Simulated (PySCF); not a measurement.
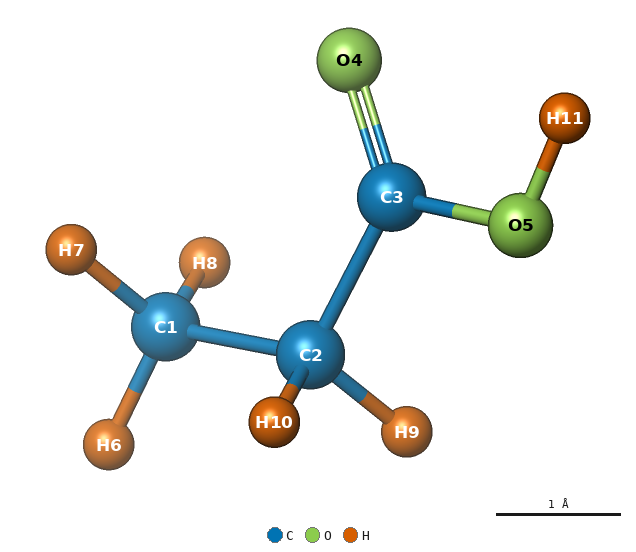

Orthographic view. Atoms fade into the background with distance from the viewer. The geometry was computed by an optimisation with PBE0-D3(BJ)/def2-SVP. No frequency run is at hand to confirm it as a minimum.

Give the geometry as a Z-matrix, atoms in numerical order, with these reference atoms: 2 to 1; 3 to 2, 1; 4 to 3, 2, 1; 5 to 3, 4, 2; 6 to 1, 2, 3; 7 to 1, 6, 2; 8 to 1, 6, 7; 9 to 2, 3, 4; 10 to 2, 9, 3; 11 to 5, 3, 4.

```
C  
C    1   1.515
C    2   1.504   1   113.1
O    3   1.203   2   125.6   1     0.8
O    3   1.341   4   122.5   2  -179.9
H    1   1.099   2   110.9   3  -179.1
H    1   1.099   6   108.4   2  -122.0
H    1   1.099   6   108.4   7  -115.9
H    2   1.103   3   107.2   4   124.8
H    2   1.103   9   104.9   3  -113.6
H    5   0.969   3   106.3   4     0.1
```

Timing: the PBE0-D3(BJ)/def2-SVP geometry optimisation behind this (11 atoms in its input) took 23 s of wall time on one thread (processor not recorded).
